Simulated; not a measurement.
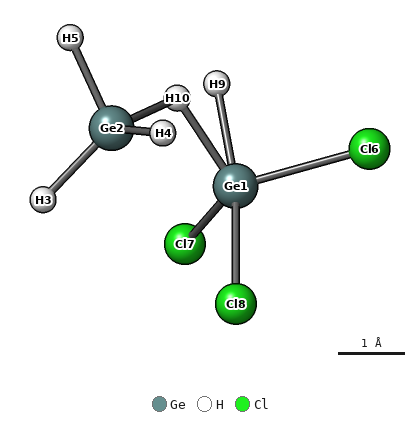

**Figure 1.** The input geometry (ball-and-stick view, seen at a tilt; atoms are numbered from 1 in the order of the input). Sticks mark near contacts. Bond lengths as drawn: Cl–Ge 2.14 to 2.22 Å and Ge–H 1.52 to 1.94 Å.

Molecular dynamics, with input and output: Ge2H5Cl3 (part 1 of 3)

Ge2H5Cl3, computed with RHF/def2-SVP.

It belongs to a series of runs on one base structure; here: dynamics from the highest image of the converged band. Figures and captions count atoms from 1; the log counts them from 0 in places.

## The input
```yaml
crystal:
  periodic: [false, false, false]
  atoms:
    - { symbol: Ge, position_ang: [0.245717, 0.349027, 0.022921] }
    - { symbol: Ge, position_ang: [0.033039, 0.018245, 2.791258] }
    - { symbol: H, position_ang: [-1.469756, -0.197117, 2.928609] }
    - { symbol: H, position_ang: [0.847474, -1.251419, 3.010048] }
    - { symbol: H, position_ang: [0.510906, 1.142755, 3.723882] }
    - { symbol: Cl, position_ang: [2.099992, -0.130971, -0.945909] }
    - { symbol: Cl, position_ang: [-1.350056, 1.429685, -0.916649] }
    - { symbol: Cl, position_ang: [-0.664813, -1.673936, -0.012096] }
    - { symbol: H, position_ang: [0.948004, 1.872115, 0.491339] }
    - { symbol: H, position_ang: [0.628491, 1.196315, 1.372696] }
basis:
  gaussian: { orbitals: def2-SVP }
hamiltonian:
  xc: hf
md:
  timestep: 0.5
  n_steps: 200
  ensemble: nve
  temperature: 100.0
  initial_velocities: maxwell_boltzmann
  seed: 4712
```

Run on 4 threads of Intel Xeon @ 2.90GHz (Ice Lake), 32 GiB of memory available, shared host.

Launched with:
```bash
dft run input.yaml --threads 4 --pin off --max-ram 5120MiB --backend cpu --events-out ev --progress --plain --runs-dir out
```

## Output
```
Engine: dft, x86_64-unknown-linux-gnu
Functional definition: HF
  exchange = exact_x
  correlation = 0
1466 factors; integrals over basis functions are off by at most 3.5e-4 eV
mean field evaluation 1: about -150507.4992 eV, gradient 2.7e1 eV
mean field evaluation 2: about -150507.5471 eV, gradient 2.7e1 eV
mean field evaluation 4: about -150509.8878 eV, gradient 2.7e0 eV
mean field evaluation 8: about -150509.9199 eV, gradient 1.5e-4 eV
mean field -150509.91986284 eV, -5531.1375356715 hartree, gradient 1.0e-5 eV, S^2 0.000000; 0 other end points of the search recorded, 0 dependent functions left out
the calculation of the forces begins
reference -150509.91986284 eV, -5531.1375356715 hartree; 60, 60 occupied and 83, 83 virtual orbitals, 1466 factors
md step     0: t =     0.00 fs  T =   100.0 K  F+E_penalty+E_count = -150509.91986284 eV  E_kin = 0.103408 eV  conserved = -150509.81645484 eV  (36 SCF iters)
these checks for a lower state are left out or cut short: starts, cluster_reference, orbital_swaps, neighbouring_geometries, increment
1466 factors; integrals over basis functions are off by at most 3.5e-4 eV
mean field evaluation 16: about -150509.9191 eV, gradient 1.6e-3 eV
mean field -150509.91908847 eV, -5531.1375072140 hartree, gradient 2.8e-5 eV, S^2 0.000000; 0 other end points of the search recorded, 0 dependent functions left out
the calculation of the forces begins
reference -150509.91908847 eV, -5531.1375072140 hartree; 60, 60 occupied and 83, 83 virtual orbitals, 1466 factors
md step     1: t =     0.50 fs  T =    99.3 K  F+E_penalty+E_count = -150509.91908847 eV  E_kin = 0.102645 eV  conserved = -150509.81644382 eV  (37 SCF iters)
[... from here on the SCF iterations and repeated set-up lines of each step are left out, up to the last step ...]
md step     2: t =     1.00 fs  T =    97.0 K  F+E_penalty+E_count = -150509.91675306 eV  E_kin = 0.100336 eV  conserved = -150509.81641706 eV  (37 SCF iters)
md step     3: t =     1.50 fs  T =    93.7 K  F+E_penalty+E_count = -150509.91327504 eV  E_kin = 0.096896 eV  conserved = -150509.81637913 eV  (37 SCF iters)
md step     4: t =     2.00 fs  T =    89.9 K  F+E_penalty+E_count = -150509.90925327 eV  E_kin = 0.092918 eV  conserved = -150509.81633499 eV  (37 SCF iters)
md step     5: t =     2.50 fs  T =    86.2 K  F+E_penalty+E_count = -150509.90538983 eV  E_kin = 0.089100 eV  conserved = -150509.81628934 eV  (37 SCF iters)
md step     6: t =     3.00 fs  T =    83.3 K  F+E_penalty+E_count = -150509.90241874 eV  E_kin = 0.086174 eV  conserved = -150509.81624457 eV  (30 SCF iters)
md step     7: t =     3.50 fs  T =    82.1 K  F+E_penalty+E_count = -150509.90105818 eV  E_kin = 0.084856 eV  conserved = -150509.81620231 eV  (30 SCF iters)
md step     8: t =     4.00 fs  T =    83.0 K  F+E_penalty+E_count = -150509.90198879 eV  E_kin = 0.085827 eV  conserved = -150509.81616161 eV  (37 SCF iters)
md step     9: t =     4.50 fs  T =    86.8 K  F+E_penalty+E_count = -150509.90586899 eV  E_kin = 0.089750 eV  conserved = -150509.81611914 eV  (36 SCF iters)
md step    10: t =     5.00 fs  T =    94.1 K  F+E_penalty+E_count = -150509.91338905 eV  E_kin = 0.097320 eV  conserved = -150509.81606930 eV  (36 SCF iters)
md step    11: t =     5.50 fs  T =   105.8 K  F+E_penalty+E_count = -150509.92536413 eV  E_kin = 0.109359 eV  conserved = -150509.81600518 eV  (37 SCF iters)
md step    12: t =     6.00 fs  T =   122.8 K  F+E_penalty+E_count = -150509.94285587 eV  E_kin = 0.126938 eV  conserved = -150509.81591803 eV  (37 SCF iters)
md step    13: t =     6.50 fs  T =   146.5 K  F+E_penalty+E_count = -150509.96730932 eV  E_kin = 0.151506 eV  conserved = -150509.81580379 eV  (36 SCF iters)
md step    14: t =     7.00 fs  T =   178.9 K  F+E_penalty+E_count = -150510.00064762 eV  E_kin = 0.184982 eV  conserved = -150509.81566581 eV  (37 SCF iters)
md step    15: t =     7.50 fs  T =   222.2 K  F+E_penalty+E_count = -150510.04525024 eV  E_kin = 0.229725 eV  conserved = -150509.81552535 eV  (36 SCF iters)
md step    16: t =     8.00 fs  T =   278.7 K  F+E_penalty+E_count = -150510.10367514 eV  E_kin = 0.288242 eV  conserved = -150509.81543283 eV  (36 SCF iters)
md step    17: t =     8.50 fs  T =   350.5 K  F+E_penalty+E_count = -150510.17795762 eV  E_kin = 0.362480 eV  conserved = -150509.81547782 eV  (36 SCF iters)
md step    18: t =     9.00 fs  T =   437.6 K  F+E_penalty+E_count = -150510.26834482 eV  E_kin = 0.452557 eV  conserved = -150509.81578806 eV  (36 SCF iters)
md step    19: t =     9.50 fs  T =   536.7 K  F+E_penalty+E_count = -150510.37149545 eV  E_kin = 0.554996 eV  conserved = -150509.81649994 eV  (35 SCF iters)
md step    20: t =    10.00 fs  T =   639.1 K  F+E_penalty+E_count = -150510.47856881 eV  E_kin = 0.660874 eV  conserved = -150509.81769499 eV  (37 SCF iters)
md step    21: t =    10.50 fs  T =   730.0 K  F+E_penalty+E_count = -150510.57417504 eV  E_kin = 0.754873 eV  conserved = -150509.81930197 eV  (35 SCF iters)
md step    22: t =    11.00 fs  T =   789.8 K  F+E_penalty+E_count = -150510.63766963 eV  E_kin = 0.816683 eV  conserved = -150509.82098637 eV  (35 SCF iters)
md step    23: t =    11.50 fs  T =   799.0 K  F+E_penalty+E_count = -150510.64836474 eV  E_kin = 0.826260 eV  conserved = -150509.82210469 eV  (34 SCF iters)
md step    24: t =    12.00 fs  T =   747.8 K  F+E_penalty+E_count = -150510.59516101 eV  E_kin = 0.773308 eV  conserved = -150509.82185337 eV  (26 SCF iters)
md step    25: t =    12.50 fs  T =   646.2 K  F+E_penalty+E_count = -150510.48797803 eV  E_kin = 0.668209 eV  conserved = -150509.81976939 eV  (26 SCF iters)
md step    26: t =    13.00 fs  T =   528.8 K  F+E_penalty+E_count = -150510.36329713 eV  E_kin = 0.546838 eV  conserved = -150509.81645961 eV  (27 SCF iters)
md step    27: t =    13.50 fs  T =   444.8 K  F+E_penalty+E_count = -150510.27375335 eV  E_kin = 0.459985 eV  conserved = -150509.81376815 eV  (26 SCF iters)
md step    28: t =    14.00 fs  T =   432.5 K  F+E_penalty+E_count = -150510.26076478 eV  E_kin = 0.447230 eV  conserved = -150509.81353498 eV  (26 SCF iters)
md step    29: t =    14.50 fs  T =   495.6 K  F+E_penalty+E_count = -150510.32832929 eV  E_kin = 0.512477 eV  conserved = -150509.81585235 eV  (26 SCF iters)
md step    30: t =    15.00 fs  T =   602.3 K  F+E_penalty+E_count = -150510.44177217 eV  E_kin = 0.622776 eV  conserved = -150509.81899573 eV  (27 SCF iters)
md step    31: t =    15.50 fs  T =   707.1 K  F+E_penalty+E_count = -150510.55233502 eV  E_kin = 0.731203 eV  conserved = -150509.82113235 eV  (27 SCF iters)
md step    32: t =    16.00 fs  T =   776.4 K  F+E_penalty+E_count = -150510.62444057 eV  E_kin = 0.802828 eV  conserved = -150509.82161222 eV  (27 SCF iters)
md step    33: t =    16.50 fs  T =   798.8 K  F+E_penalty+E_count = -150510.64687670 eV  E_kin = 0.826062 eV  conserved = -150509.82081453 eV  (27 SCF iters)
md step    34: t =    17.00 fs  T =   782.5 K  F+E_penalty+E_count = -150510.62854982 eV  E_kin = 0.809132 eV  conserved = -150509.81941823 eV  (27 SCF iters)
md step    35: t =    17.50 fs  T =   745.4 K  F+E_penalty+E_count = -150510.58872863 eV  E_kin = 0.770774 eV  conserved = -150509.81795426 eV  (27 SCF iters)
md step    36: t =    18.00 fs  T =   707.8 K  F+E_penalty+E_count = -150510.54865791 eV  E_kin = 0.731905 eV  conserved = -150509.81675289 eV  (27 SCF iters)
md step    37: t =    18.50 fs  T =   686.6 K  F+E_penalty+E_count = -150510.52599441 eV  E_kin = 0.709977 eV  conserved = -150509.81601760 eV  (27 SCF iters)
md step    38: t =    19.00 fs  T =   692.0 K  F+E_penalty+E_count = -150510.53140102 eV  E_kin = 0.715570 eV  conserved = -150509.81583103 eV  (27 SCF iters)
md step    39: t =    19.50 fs  T =   726.3 K  F+E_penalty+E_count = -150510.56714360 eV  E_kin = 0.751015 eV  conserved = -150509.81612823 eV  (27 SCF iters)
md step    40: t =    20.00 fs  T =   784.5 K  F+E_penalty+E_count = -150510.62799193 eV  E_kin = 0.811279 eV  conserved = -150509.81671314 eV  (26 SCF iters)
md step    41: t =    20.50 fs  T =   857.5 K  F+E_penalty+E_count = -150510.70409978 eV  E_kin = 0.886751 eV  conserved = -150509.81734836 eV  (27 SCF iters)
md step    42: t =    21.00 fs  T =   934.8 K  F+E_penalty+E_count = -150510.78454342 eV  E_kin = 0.966687 eV  conserved = -150509.81785622 eV  (27 SCF iters)
md step    43: t =    21.50 fs  T =  1007.5 K  F+E_penalty+E_count = -150510.86004721 eV  E_kin = 1.041876 eV  conserved = -150509.81817094 eV  (35 SCF iters)
md step    44: t =    22.00 fs  T =  1069.4 K  F+E_penalty+E_count = -150510.92418883 eV  E_kin = 1.105881 eV  conserved = -150509.81830766 eV  (35 SCF iters)
md step    45: t =    22.50 fs  T =  1117.0 K  F+E_penalty+E_count = -150510.97338756 eV  E_kin = 1.155077 eV  conserved = -150509.81831056 eV  (36 SCF iters)
md step    46: t =    23.00 fs  T =  1149.0 K  F+E_penalty+E_count = -150511.00641622 eV  E_kin = 1.188209 eV  conserved = -150509.81820672 eV  (36 SCF iters)
md step    47: t =    23.50 fs  T =  1166.4 K  F+E_penalty+E_count = -150511.02409910 eV  E_kin = 1.206118 eV  conserved = -150509.81798155 eV  (35 SCF iters)
md step    48: t =    24.00 fs  T =  1171.9 K  F+E_penalty+E_count = -150511.02948206 eV  E_kin = 1.211881 eV  conserved = -150509.81760088 eV  (35 SCF iters)
md step    49: t =    24.50 fs  T =  1171.3 K  F+E_penalty+E_count = -150511.02825862 eV  E_kin = 1.211214 eV  conserved = -150509.81704498 eV  (35 SCF iters)
md step    50: t =    25.00 fs  T =  1172.6 K  F+E_penalty+E_count = -150511.02891678 eV  E_kin = 1.212558 eV  conserved = -150509.81635926 eV  (36 SCF iters)
md step    51: t =    25.50 fs  T =  1185.8 K  F+E_penalty+E_count = -150511.04191268 eV  E_kin = 1.226231 eV  conserved = -150509.81568118 eV  (35 SCF iters)
md step    52: t =    26.00 fs  T =  1220.7 K  F+E_penalty+E_count = -150511.07749904 eV  E_kin = 1.262277 eV  conserved = -150509.81522201 eV  (35 SCF iters)
md step    53: t =    26.50 fs  T =  1283.6 K  F+E_penalty+E_count = -150511.14256488 eV  E_kin = 1.327384 eV  conserved = -150509.81518073 eV  (35 SCF iters)
md step    54: t =    27.00 fs  T =  1375.2 K  F+E_penalty+E_count = -150511.23771327 eV  E_kin = 1.422072 eV  conserved = -150509.81564085 eV  (35 SCF iters)
md step    55: t =    27.50 fs  T =  1488.8 K  F+E_penalty+E_count = -150511.35604119 eV  E_kin = 1.539519 eV  conserved = -150509.81652194 eV  (35 SCF iters)
md step    56: t =    28.00 fs  T =  1611.8 K  F+E_penalty+E_count = -150511.48435146 eV  E_kin = 1.666742 eV  conserved = -150509.81760978 eV  (35 SCF iters)
md step    57: t =    28.50 fs  T =  1728.8 K  F+E_penalty+E_count = -150511.60637225 eV  E_kin = 1.787734 eV  conserved = -150509.81863843 eV  (35 SCF iters)
md step    58: t =    29.00 fs  T =  1825.3 K  F+E_penalty+E_count = -150511.70684420 eV  E_kin = 1.887495 eV  conserved = -150509.81934892 eV  (34 SCF iters)
md step    59: t =    29.50 fs  T =  1891.5 K  F+E_penalty+E_count = -150511.77550711 eV  E_kin = 1.955985 eV  conserved = -150509.81952189 eV  (35 SCF iters)
md step    60: t =    30.00 fs  T =  1925.7 K  F+E_penalty+E_count = -150511.81038772 eV  E_kin = 1.991364 eV  conserved = -150509.81902370 eV  (34 SCF iters)
md step    61: t =    30.50 fs  T =  1935.8 K  F+E_penalty+E_count = -150511.81963367 eV  E_kin = 2.001734 eV  conserved = -150509.81789918 eV  (35 SCF iters)
md step    62: t =    31.00 fs  T =  1938.0 K  F+E_penalty+E_count = -150511.82053709 eV  E_kin = 2.004060 eV  conserved = -150509.81647745 eV  (35 SCF iters)
md step    63: t =    31.50 fs  T =  1952.6 K  F+E_penalty+E_count = -150511.83445821 eV  E_kin = 2.019113 eV  conserved = -150509.81534532 eV  (34 SCF iters)
md step    64: t =    32.00 fs  T =  1995.3 K  F+E_penalty+E_count = -150511.87836748 eV  E_kin = 2.063346 eV  conserved = -150509.81502179 eV  (34 SCF iters)
md step    65: t =    32.50 fs  T =  2071.0 K  F+E_penalty+E_count = -150511.95722922 eV  E_kin = 2.141571 eV  conserved = -150509.81565832 eV  (34 SCF iters)
md step    66: t =    33.00 fs  T =  2171.1 K  F+E_penalty+E_count = -150512.06200063 eV  E_kin = 2.245120 eV  conserved = -150509.81688062 eV  (34 SCF iters)
md step    67: t =    33.50 fs  T =  2279.0 K  F+E_penalty+E_count = -150512.17483101 eV  E_kin = 2.356710 eV  conserved = -150509.81812078 eV  (34 SCF iters)
md step    68: t =    34.00 fs  T =  2377.5 K  F+E_penalty+E_count = -150512.27743250 eV  E_kin = 2.458503 eV  conserved = -150509.81892970 eV  (34 SCF iters)
md step    69: t =    34.50 fs  T =  2454.7 K  F+E_penalty+E_count = -150512.35756881 eV  E_kin = 2.538377 eV  conserved = -150509.81919191 eV  (34 SCF iters)
md step    70: t =    35.00 fs  T =  2506.5 K  F+E_penalty+E_count = -150512.41097053 eV  E_kin = 2.591932 eV  conserved = -150509.81903870 eV  (34 SCF iters)
md step    71: t =    35.50 fs  T =  2534.6 K  F+E_penalty+E_count = -150512.43963516 eV  E_kin = 2.620950 eV  conserved = -150509.81868555 eV  (34 SCF iters)
md step    72: t =    36.00 fs  T =  2543.7 K  F+E_penalty+E_count = -150512.44874626 eV  E_kin = 2.630429 eV  conserved = -150509.81831681 eV  (34 SCF iters)
md step    73: t =    36.50 fs  T =  2539.4 K  F+E_penalty+E_count = -150512.44395301 eV  E_kin = 2.625915 eV  conserved = -150509.81803813 eV  (34 SCF iters)
md step    74: t =    37.00 fs  T =  2525.8 K  F+E_penalty+E_count = -150512.42977064 eV  E_kin = 2.611898 eV  conserved = -150509.81787302 eV  (34 SCF iters)
md step    75: t =    37.50 fs  T =  2506.0 K  F+E_penalty+E_count = -150512.40917113 eV  E_kin = 2.591389 eV  conserved = -150509.81778263 eV  (34 SCF iters)
md step    76: t =    38.00 fs  T =  2481.9 K  F+E_penalty+E_count = -150512.38413159 eV  E_kin = 2.566445 eV  conserved = -150509.81768618 eV  (34 SCF iters)
md step    77: t =    38.50 fs  T =  2455.6 K  F+E_penalty+E_count = -150512.35681911 eV  E_kin = 2.539332 eV  conserved = -150509.81748745 eV  (34 SCF iters)
md step    78: t =    39.00 fs  T =  2431.0 K  F+E_penalty+E_count = -150512.33095867 eV  E_kin = 2.513837 eV  conserved = -150509.81712173 eV  (34 SCF iters)
md step    79: t =    39.50 fs  T =  2413.8 K  F+E_penalty+E_count = -150512.31270003 eV  E_kin = 2.496091 eV  conserved = -150509.81660932 eV  (34 SCF iters)
md step    80: t =    40.00 fs  T =  2411.9 K  F+E_penalty+E_count = -150512.31016846 eV  E_kin = 2.494067 eV  conserved = -150509.81610195 eV  (34 SCF iters)
md step    81: t =    40.50 fs  T =  2432.3 K  F+E_penalty+E_count = -150512.33110607 eV  E_kin = 2.515240 eV  conserved = -150509.81586627 eV  (34 SCF iters)
md step    82: t =    41.00 fs  T =  2478.3 K  F+E_penalty+E_count = -150512.37892038 eV  E_kin = 2.562739 eV  conserved = -150509.81618153 eV  (34 SCF iters)
md step    83: t =    41.50 fs  T =  2544.8 K  F+E_penalty+E_count = -150512.44869119 eV  E_kin = 2.631510 eV  conserved = -150509.81718115 eV  (34 SCF iters)
md step    84: t =    42.00 fs  T =  2617.4 K  F+E_penalty+E_count = -150512.52539923 eV  E_kin = 2.706650 eV  conserved = -150509.81874910 eV  (34 SCF iters)
md step    85: t =    42.50 fs  T =  2674.3 K  F+E_penalty+E_count = -150512.58597792 eV  E_kin = 2.765479 eV  conserved = -150509.82049849 eV  (34 SCF iters)
md step    86: t =    43.00 fs  T =  2691.8 K  F+E_penalty+E_count = -150512.60538611 eV  E_kin = 2.783535 eV  conserved = -150509.82185066 eV  (34 SCF iters)
md step    87: t =    43.50 fs  T =  2653.0 K  F+E_penalty+E_count = -150512.56554425 eV  E_kin = 2.743384 eV  conserved = -150509.82215988 eV  (34 SCF iters)
md step    88: t =    44.00 fs  T =  2556.9 K  F+E_penalty+E_count = -150512.46499033 eV  E_kin = 2.644036 eV  conserved = -150509.82095389 eV  (34 SCF iters)
md step    89: t =    44.50 fs  T =  2424.4 K  F+E_penalty+E_count = -150512.32534278 eV  E_kin = 2.506990 eV  conserved = -150509.81835232 eV  (34 SCF iters)
```

Cost: the run behind this (10 atoms in its input) needed 8 min of wall time on 4 threads of Intel Xeon Platinum 8375C (Ice Lake). The machine was shared with other jobs. The program was a development build.
